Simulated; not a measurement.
# KBr (Fm-3m):Mg_K (+1), local modes and isotope shifts

Aim: the vibrational modes that Mg_K brings to KBr (Fm-3m) at charge +1. Model: a cell of 64 host atoms with 1 K taken out and 1 Mg put in, relaxed beforehand.

Calculated with an electronic-structure code; plane-wave PAW DFT, PBE; finite-displacement force constants among the atoms nearest to a defect, the others at rest; PAW set soft_1.

## Step 1: The starting structure

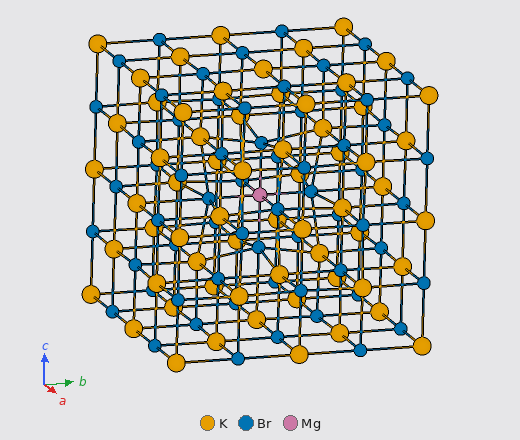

Start, viewed slightly off an axis; potassium orange, bromine blue, magnesium pink. Some periodic images of atoms are drawn too.

The cell holds 64 atoms: 31 K, 32 Br and 1 Mg. Its edges and angles: a = 13.402 Å, b = 13.402 Å, c = 13.402 Å, α = 90.0°, β = 90.0°, γ = 90.0°. It derives from KBr (space group Fm-3m). Nearest the centre at fractional (0.500, 0.500, 0.500): Mg57 at 0.00 Å, Br61 at 2.78 Å, Br46 at 2.79 Å, Br31 at 2.79 Å, Br62 at 2.79 Å, Br63 at 2.79 Å, Br53 at 2.80 Å, K27 at 4.72 Å. The cell carries charge +1.

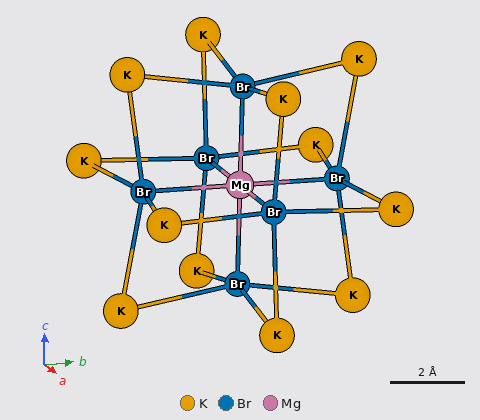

The atoms within 5 Å of the centre.

The cell's shortest repeat is 13.4 Å.

## Step 2: Vibrational modes, charge +1

Forces under small displacements give the force constants. A mode that lives on the defect needs only the atoms around it, at up to six displacements each.

The 7 atoms nearest to the defect's starting centre are displaced in turn, the others stay at rest.

File phon.qp1/input.yaml:

```yaml
crystal:
  lattice:
    - [13.40170262, 0.0, 0.0]
    - [0.0, 13.40170262, 0.0]
    - [0.0, 0.0, 13.40170262]
  atoms:
    - { symbol: K, position: [9.917074e-05, 4.658425e-05, -0.00029959442] }
    - { symbol: K, position: [9.313768e-05, 0.24917859356, 0.24879221876] }
    - { symbol: K, position: [0.24914605307, 5.036822e-05, 0.24881972959] }
    - { symbol: K, position: [0.24920332362, 0.24916066374, -0.00036123796] }
    - { symbol: Br, position: [8.378407e-05, 6.567514e-05, 0.25096167988] }
    - { symbol: Br, position: [0.00011536602, 0.25132458601, -0.00035353158] }
    - { symbol: Br, position: [0.251382691, 3.824437e-05, -0.00028362126] }
    - { symbol: Br, position: [0.25101749303, 0.25102397722, 0.25062382766] }
    - { symbol: K, position: [0.00016274566, 6.184532e-05, 0.4997365073] }
    - { symbol: K, position: [8.425498e-05, 0.24920284635, 0.75055011452] }
    - { symbol: K, position: [0.24916621066, 2.511042e-05, 0.75063318465] }
    - { symbol: K, position: [0.25090416877, 0.25078499687, 0.49964957102] }
    - { symbol: Br, position: [0.00010355313, 4.617329e-05, 0.74844228435] }
    - { symbol: Br, position: [5.220864e-05, 0.25470911873, 0.49966846586] }
    - { symbol: Br, position: [0.25480367295, -9.12196e-06, 0.49970871744] }
    - { symbol: Br, position: [0.25105297072, 0.25098476173, 0.74866137652] }
    - { symbol: K, position: [0.00011714355, 0.50008054308, -0.00026059677] }
    - { symbol: K, position: [7.783328e-05, 0.75097034709, 0.24889154415] }
    - { symbol: K, position: [0.25067599688, 0.50006722137, 0.25057187986] }
    - { symbol: K, position: [0.24921380981, 0.75091172878, -0.00028431118] }
    - { symbol: Br, position: [3.73435e-05, 0.50006975786, 0.25440144479] }
    - { symbol: Br, position: [0.00014716031, 0.74879596074, -0.00029706631] }
    - { symbol: Br, position: [0.25483101427, 0.50002720529, -0.0001871984] }
    - { symbol: Br, position: [0.25104769348, 0.7490872262, 0.25067407621] }
    - { symbol: K, position: [-0.00051444648, 0.50001984148, 0.49971583933] }
    - { symbol: K, position: [9.6682e-05, 0.75089710989, 0.75058465717] }
    - { symbol: K, position: [0.25093575305, 0.5000390987, 0.74902165552] }
    - { symbol: K, position: [0.25083205304, 0.74922869142, 0.49971249301] }
    - { symbol: Br, position: [3.184996e-05, 0.50004263795, 0.7450225289] }
    - { symbol: Br, position: [9.729357e-05, 0.74534962035, 0.49972999405] }
    - { symbol: Br, position: [0.29184220079, 0.5000617198, 0.49961121303] }
    - { symbol: Br, position: [0.25107340932, 0.74906899584, 0.74873849067] }
    - { symbol: K, position: [0.50011053687, 2.65882e-05, -0.00021151592] }
    - { symbol: K, position: [0.50005642849, 0.25064971853, 0.25062501681] }
    - { symbol: K, position: [0.75098221178, 4.308747e-05, 0.24887168228] }
    - { symbol: K, position: [0.75099936017, 0.24912413955, -0.00030976598] }
    - { symbol: Br, position: [0.50005600341, 7.4406e-06, 0.25454046028] }
    - { symbol: Br, position: [0.5000758528, 0.25470730653, -0.00014033592] }
    - { symbol: Br, position: [0.74882477123, 1.10792e-05, -0.00024828968] }
    - { symbol: Br, position: [0.7491081619, 0.25095694462, 0.25064981442] }
    - { symbol: K, position: [0.50010574149, -0.00071998792, 0.49985000017] }
    - { symbol: K, position: [0.50007084184, 0.25088764434, 0.74903210156] }
    - { symbol: K, position: [0.75097004096, 2.4228e-07, 0.75067781469] }
    - { symbol: K, position: [0.74927236064, 0.25070006846, 0.49969684022] }
    - { symbol: Br, position: [0.50005684241, -3.866604e-05, 0.74509976489] }
    - { symbol: Br, position: [0.50012858701, 0.29188022983, 0.49959746394] }
    - { symbol: Br, position: [0.74540543037, -6.520613e-05, 0.49976533179] }
    - { symbol: Br, position: [0.74908939993, 0.25093808063, 0.74874441373] }
    - { symbol: K, position: [0.50012268632, 0.50001231346, 0.00252131625] }
    - { symbol: K, position: [0.50010420678, 0.74939328864, 0.25060435438] }
    - { symbol: K, position: [0.74938765387, 0.5000022698, 0.250614686] }
    - { symbol: K, position: [0.7510126128, 0.7509028684, -0.00023592641] }
    - { symbol: Br, position: [0.50009357963, 0.50007947552, 0.29100817938] }
    - { symbol: Br, position: [0.50008390638, 0.74531877308, -7.433924e-05] }
    - { symbol: Br, position: [0.74539193765, 0.50001055305, -0.00013419936] }
    - { symbol: Br, position: [0.74913834492, 0.74907662216, 0.25070291114] }
    - { symbol: Mg, position: [0.5000027373, 0.50000933923, 0.49990403927] }
    - { symbol: K, position: [0.50010246842, 0.74907589422, 0.74919947112] }
    - { symbol: K, position: [0.7491491113, 0.49999040262, 0.74907984485] }
    - { symbol: K, position: [0.74938124245, 0.74921027011, 0.49976704703] }
    - { symbol: Br, position: [0.50009563792, 0.50003526652, 0.70761856744] }
    - { symbol: Br, position: [0.50014048654, 0.70840500038, 0.49966499808] }
    - { symbol: Br, position: [0.70852514736, 0.50003685603, 0.49963059148] }
    - { symbol: Br, position: [0.74912133075, 0.7490515005, 0.74882236131] }
  host:
    repeats: [2, 2, 2]
    atoms:
      - { symbol: K, position: [0.0, 0.0, 0.0] }
      - { symbol: K, position: [0.0, 0.5, 0.5] }
      # ... 6 more atoms of the perfect host
total_charge: 1
basis:
  ecutwfc: 420
  xc_grid: 2
hamiltonian:
  xc: pbe
  pseudopotentials: { kind: paw, paw: { folder: soft_1 } }
kpoints:
  mp_grid: { grid: [1, 1, 1] }
scf:
  occupations: { method: fermi_dirac, width: 0.01 }
  max_iter: 100
output: {}
checkpoint:
  read: "../qp1.relax_smeared.run"
  write: "../phon.qp1.run"
  compress: false
  write_wavefunctions: false
  write_every: 100000
phonons:
  supercell: [1, 1, 1]
  displaced_sites: [30, 45, 52, 56, 60, 61, 62]
```

Command:

```sh
dft run input.yaml --threads 4 --pin off --max-ram 7536MiB --backend cpu --events-out ev --progress --plain --runs-dir out
```

Numbers of over 12 decimals in the logs are rounded to 6 here.

The program printed:

```text
[... repeated set-up lines and file paths are left out, and long positions are rounded to six places ...]
Engine: dft, aarch64-unknown-linux-gnu
Pseudopotentials: kind: paw
Pseudopotential: K, paw, valence charge 9, recommended cutoff 420 eV (normal), soft_1/K.paw
Pseudopotential: Br, paw, valence charge 7, recommended cutoff 420 eV (normal), soft_1/Br.paw
Pseudopotential: Mg, paw, valence charge 10, recommended cutoff 420 eV (normal), soft_1/Mg.paw
Functional definition: PBE
  parameter kappa = 0.804
  parameter beta = 0.066725
  exchange = pbe_x(kappa = kappa, mu = beta*pi^2/3)
  correlation = pbe_c(beta = beta)
Crystal: 64 atoms, lattice volume = 2407.021 Å³
Basis set: ecut = 420 eV, 47089 PW (Γ), exchange–correlation on 180×180×180 points (8 copies of the dense FFT grid, shifted against one another)
Bands: 320, of which v1, the nominal top of the filled ones, is band 256 counted from 1 (255 counted from 0)
Symmetry: 1 space group operations
k-points: 1
Non-local potential: K, projectors of the file, l = 0: 3, l = 1: 2, l = 2: 2
Non-local potential: Br, projectors of the file, l = 0: 2, l = 1: 2, l = 2: 2
Non-local potential: Mg, projectors of the file, l = 0: 3, l = 1: 2, l = 2: 1
PAW form: soft (Blöchl's): semilocal exchange-correlation on the pseudo side does not see the compensation charge
PAW one-centre angular grid: K, 110 points (default); XC on 64 Gauss nodes
PAW one-centre angular grid: Br, 110 points (default); XC on 64 Gauss nodes
PAW one-centre angular grid: Mg, 110 points (default); XC on 64 Gauss nodes
Initial density: read from a saved state, or passed on in memory by an earlier SCF of this step, an earlier step, the calling program or the single point that the run made first
Initial wavefunctions: those read from a saved state, or passed on in memory by an earlier step or the calling program
Functional: x = pbe(κ = 0.804, μ = 0.219515), c = pbe(β = 0.066725)
iter 1 solved again at ethr=2.81e-12 eV; its pass at ethr=3.10e-3 eV (dr2=1.44e-8 eV) is discarded
SCF iter   1: F=—  HF=-138772.554904 eV  |F-HF|=—  |Δ(HF+E_count)|=         —  Δρ=7.95e-7  dr2=1.44e-8  ethr=2.81e-12  ⟨swp⟩=2.0  Hψ=889  notcnv=0
preconditioner: auto → Resta (q_TF=auto, 2.108 Å⁻¹)  ε∞=2.4  [insulator: Δε(μ)=4.122 eV  Ē_g=13.577 eV  σ=0.010 eV  W_gap=1.00  n_scr=388 (ndim 8)  ℏωp=15.9 eV  f_vac=0.091  D(μ)=0.00/eV (n_scr^D=0)  ε∞_Penn≈2.4]
SCF iter   2: F=—  HF=-138772.554904 eV  |F-HF|=—  |Δ(HF+E_count)|=   2.31e-8  Δρ=4.28e-7  dr2=3.42e-9  ethr=2.80e-12  ⟨swp⟩=2.0  Hψ=415  notcnv=0
SCF iter   3: F=—  HF=-138772.554904 eV  |F-HF|=—  |Δ(HF+E_count)|=   1.13e-8  Δρ=8.70e-8  dr2=2.23e-10  ethr=1.00e-12  ⟨swp⟩=2.0  Hψ=535  notcnv=0
SCF iter   4: F=-138772.554904 eV  HF=-138772.554904 eV  |F-HF|=0.00e0  |Δ(HF+E_count)|=  4.07e-10  Δρ=1.82e-8  dr2=1.06e-11  ethr=1.00e-12  ⟨swp⟩=4.0  Hψ=1088  notcnv=0
SCF 1 converged in 4 iterations: F = -138772.554904 eV  dr2 = 1.06e-11
[...]
SCF 2 converged in 9 iterations: F = -138772.554899 eV  dr2 = 3.08e-13
[...]
SCF 3 converged in 10 iterations: F = -138772.554898 eV  dr2 = 1.38e-12
[...]
SCF 4 converged in 7 iterations: F = -138772.554898 eV  dr2 = 1.04e-12
[...]
SCF 5 converged in 10 iterations: F = -138772.554898 eV  dr2 = 7.71e-13
[...]
SCF 6 converged in 7 iterations: F = -138772.554898 eV  dr2 = 1.05e-12
[...]
SCF 7 converged in 10 iterations: F = -138772.554898 eV  dr2 = 4.70e-12
[...]
SCF 8 converged in 8 iterations: F = -138772.554900 eV  dr2 = 4.71e-13
[...]
SCF 9 converged in 10 iterations: F = -138772.554891 eV  dr2 = 6.34e-13
[...]
SCF 10 converged in 8 iterations: F = -138772.554896 eV  dr2 = 4.57e-13
[...]
SCF 11 converged in 10 iterations: F = -138772.554895 eV  dr2 = 3.84e-13
[...]
SCF 12 converged in 8 iterations: F = -138772.554889 eV  dr2 = 4.94e-13
[...]
SCF 13 converged in 10 iterations: F = -138772.554902 eV  dr2 = 5.68e-13
[...]
SCF 14 converged in 7 iterations: F = -138772.554898 eV  dr2 = 1.04e-12
[...]
SCF 39 converged in 10 iterations: F = -138772.554901 eV  dr2 = 1.47e-12
[...]
SCF 40 converged in 7 iterations: F = -138772.554898 eV  dr2 = 1.04e-12
[...]
SCF 41 converged in 10 iterations: F = -138772.554898 eV  dr2 = 1.31e-12
[...]
SCF 42 converged in 7 iterations: F = -138772.554899 eV  dr2 = 1.05e-12
[...]
SCF 43 converged in 10 iterations: F = -138772.554898 eV  dr2 = 1.40e-12
SCF converged after 4 iterations
Free energy (F): -138772.554904 eV
Harris-Foulkes:  -138772.554904 eV  (|F-HF|=0.00e0)
Internal energy: -138772.554904 eV  (E = F + TS)
E sigma→0 (E₀):  -138772.554904 eV
Fermi energy:    2.852748 eV
--- Per-component energies (eV) ---
  E_band       = -4724.387851
  E_kinetic    = 12188.003499
  E_local      = -28502.597066  (includes V_loc(G=0)·N_el)
  E_nonlocal   = 2226.792961
  E_hartree    = 9571.553941
  E_xc         = -10541.359876
  E_vxc        = -8663.481423  (∫ρ·V_xc dr)
  E_paw        = -98579.648650  (= ΣΔE_a)
  E_vpaw       = -1116.213366  (= ΣTr[D̂ρ^β])
  E_aug_tail   = -0.000325  (compensation charges beyond the density's cutoff)
  E_ewald      = -25135.299387
  E_smearing   = -0.000000  (= −TS)
  E_closure    = -0.000000  (closes the sum)
  E_deformation_potential = 8.905175  (in the stress; not in F)
  Σ components = -138772.554904   (vs F -138772.554904, Δ=0.00e0)
--- Forces (eV/Å), atoms counted from 1 ---
  atom   1  K      0.00014747     0.00007017    -0.00001116
  atom   2  K     -0.00034144    -0.00009897     0.00002363
  [... 24 atoms left out ...]
  atom  27  K      0.00058281    -0.00019889    -0.00040192
  [... 3 atoms left out ...]
  atom  31  Br     0.00023311     0.00005514    -0.00010688
  [... 10 atoms left out ...]
  atom  42  K     -0.00003190     0.00013903    -0.00030673
  [... 3 atoms left out ...]
  atom  46  Br    -0.00032580    -0.00018674     0.00048591
  [... 6 atoms left out ...]
  atom  53  Br    -0.00016104    -0.00008737     0.00090595
  [... 3 atoms left out ...]
  atom  57  Mg     0.00184813     0.00012831    -0.00277842
  [... 1 atom left out ...]
  atom  59  K     -0.00024562     0.00011418     0.00019787
  [... 1 atom left out ...]
  atom  61  Br    -0.00006518     0.00015792     0.00036083
  atom  62  Br    -0.00026352    -0.00017104     0.00018992
  atom  63  Br    -0.00102317    -0.00006231     0.00018944
  [... 1 atom left out ...]
  max |Σ_I F_I| component: 1.90e-5 eV/Å
--- Band table (eV) ---
  k-point 0: bands = ["-73.7407", "-40.4937", "-40.4936", "-40.4936", [... 312 left out ...] "8.5045", "8.5047", "8.5049", "8.5887"]
--- Phonons: 42 displaced members + reference (amplitude 0.0025 Å, Σ member SCF iterations 369) ---
  symmetry images taken by strict's conditions (phonons.symmetry_images: auto; settled by no image being taken that strict refuses)
  force constants formed among 7 of 64 sites (Br 30, Br 45, Br 52, Mg 56, Br 60, Br 61, Br 62); the other 57 at rest. The modes move the named sites alone.
  the frequencies, the zero-point energy and the sums are of the block with the acoustic sum rule laid on its rows. Row sums over every site: 6.3e-4 eV/Å² at the most
  transpose residual: 1.6e-5 eV/Å²
  largest component of a force at the reference: 2.8e-3 eV/Å on a named site, 1.7e-3 eV/Å on a site at rest
  frequencies among the named sites at Γ of the cell (cm⁻¹): 48.83 48.84 48.86 59.23 59.31 61.66 61.68 61.69 74.11 74.11 74.12 88.50 88.51 88.53 90.95 90.98 91.02 109.18 175.20 175.53 175.70
  unstable modes among the named sites: 0
  frequencies as built, with no sum rule (cm⁻¹): 48.83 48.84 48.86 59.23 59.32 61.65 61.68 61.69 74.11 74.11 74.12 88.50 88.51 88.52 90.95 90.98 91.02 109.18 175.20 175.54 175.71
  zero-point energy: 0.114470 eV/cell   skipped modes (ω ≤ 0): 0
  not written: the harmonic force-constant file, the file of eigenvectors (these modes' are written with the force constants), the density of states and the dispersion, which are of every site
```

Wall time 15 min (4 threads of Arm Neoverse V1, shared host); peak memory 2.5 GiB; 59 min of CPU time.

Frequencies (cm⁻¹): 49, 49, 49, 59, 59, 62, 62, 62, 74, 74, 74, 88, 89, 89, 91, 91, 91, 109, 175, 176, 176.

The highest modes, neighbours within 0.3 cm⁻¹ together, with the atoms that hold the largest share of the mass-weighted motion:

| mode (cm⁻¹) | modes | mostly on | share |
| --- | --- | --- | --- |
| 176 | 2 | Mg57 | 0.95 |
| 175 | 1 | Mg57 | 0.95 |
| 109 | 1 | 6 Br atoms | 1.00 |
| 91 | 3 | 6 Br atoms | 1.00 |
| 89 | 3 | 6 Br atoms | 1.00 |

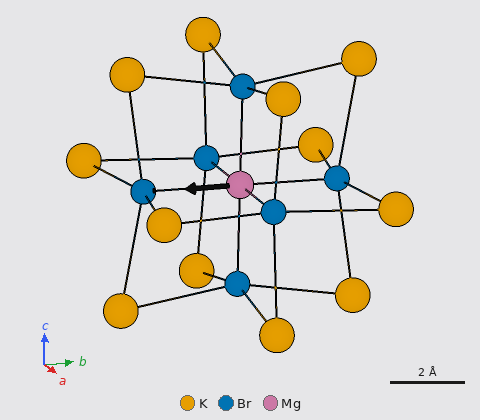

Displacements in the mode at 176 cm⁻¹; arrows are exaggerated.

The same force constants with one atom's mass changed (harmonic; one of equivalent atoms and modes; a selection: the three modes with most weight on each atom were tried, and rows pass where the shift fits the atom's share).

```csv
atom,mass (u),new mass (u),mode (cm⁻¹),with the new mass (cm⁻¹),old over new
Mg57,24.305,25.983,176,170,1.032
Mg57,24.305,25.983,176,170,1.032
```

## Step 3: Summary of results

| Item | Value |
| --- | --- |
| atoms displaced | 7 |
| highest modes | 176 (2 modes), 175, 109, 91 (3 modes) cm⁻¹ |
| highest mode lies on | Mg57, share 0.95 |

The highest mode among the displaced atoms lies at 176 cm⁻¹, with a share of 0.95 on Mg57. More than 3 % above the host's highest zone-centre mode (152 cm⁻¹, from a linear-response run of the host's unit cell, which may be at another functional or a lower cutoff, so it is good to some per cent) lie 176 cm⁻¹ (2 modes, Mg57), 175 cm⁻¹ (Mg57). A mode above the host's spectrum can't spread into the crystal, and holding atoms can only lower the highest mode, so that one is local unless the host has higher modes off the zone centre. In the relaxed cell the nearest neighbours of Mg57 are Br61 at 2.78 Å, Br46 at 2.79 Å and Br31 at 2.79 Å. Limits: harmonic modes at zero temperature, the far atoms held, one cell of 64 atoms sampled at the zone centre, and PBE's own bond lengths, which move frequencies by a few per cent.

[Logs are printed without paths, hosts, clocks, repeated set-up lines and the standing remarks that a program may print on its own settings, such as how far it seeks lower states.]

[Hosts, paths, dates, database ids (printed as entryN), source tags and the programs' standing remarks are cut or masked in the printed files.]

[For some hosts the program warned that the k-mesh of the response run may be too coarse for force constants and the static dielectric constant; such warnings are not shown here.]
